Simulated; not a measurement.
## Mo(100): dipole of the cell against applied field, fitted and tested on a withheld row

System: Mo(100), 7 Mo in the cell. Cell as run: a = 3.150, b = 3.150, c = 27.450 Å, angles 90.0, 90.0, 90.0°, 7 atoms. From the study “How Mo(100) screens a field”.

Method: plane-wave DFT, PBE, built-in PAW; screening of a field by a metal slab. The program's warnings: xc potential rough in thin density. The atoms are held at bulk positions with the tabulated experimental lattice constant.

The table, with one value held back:

```tsv
applied field (V/Å)	dipole of the cell (e·Å)
-0.2	?
-0.1	-0.0758
-0.05	-0.0379
0	0.0000
0.05	0.0379
0.1	0.0758
0.2	0.1517
0.4	0.3037
```

Q: Fit the rows given and predict the dipole of the cell at applied field = -0.2 V/Å.

**Law.** In a weak field the induced dipole is proportional to the field, so the points should lie on a straight line whose intercept is the permanent dipole. In symbols, p = c0 + c1 F, with dipole of the cell in e·Å.

**Fit.** Least squares on 7 rows: the means are 0.0857143 for F and 0.0650571 for the value; the sums about the means are Sxx = 0.173571 and Sxy = 0.131736. So c1 = Sxy/Sxx = 0.758971 and c0 = 0.0650571 − c1 × 0.0857143 = 2.4691e-6.

```tsv
applied field (V/Å)	computed	fit	computed − fit
-0.1	-0.0758	-0.07589	0.00009
-0.05	-0.0379	-0.03795	0.00005
0	0.0000	0.00000	0.00000
0.05	0.0379	0.03795	-0.00005
0.1	0.0758	0.07590	-0.00010
0.2	0.1517	0.15180	-0.00010
0.4	0.3037	0.30359	0.00011
```

The slope, 0.759 e Å²/V, is the response of the cell; times 14.40 eV Å it is a polarisability volume α of 10.9 Å³. Over the cell's area of 9.922 Å², 4πα/A = 13.8 Å, which in a slab model is d (1 − 1/ε).

**Prediction.** At applied field = -0.2 V/Å the law predicts -0.15179 e·Å. The computed value is -0.1517 e·Å, 0.00009 above the prediction (0.1 % of it). The row lies beyond the fitted rows, so this is an extrapolation. The miss is about equal to the rms residual of the fit, 0.00008.

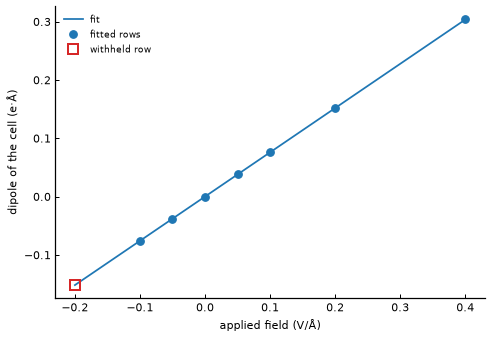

The rows, the fitted law and the withheld row.

Measured cost of this study's runs, whether or not they are used above (SCF, PBE, Mo, 7 atoms, k-mesh 16×16×1, cutoff 420 eV): 8 runs, 27 to 31 s each, on 2 threads of Intel Xeon 6975P-C (Granite Rapids), shared host.

[Logs are printed without paths, hosts, clocks, repeated set-up lines and the standing remarks that a program may print on its own settings, such as how far it seeks lower states.]

[Hosts, paths, dates, database ids (printed as entryN), source tags and the programs' standing remarks are cut or masked in the printed files.]

[Maps of the electrostatic potential energy from the program leave out the sawtooth potential of an applied field or a dipole correction, so their vacuum need not be flat; planar profiles and work functions include it.]
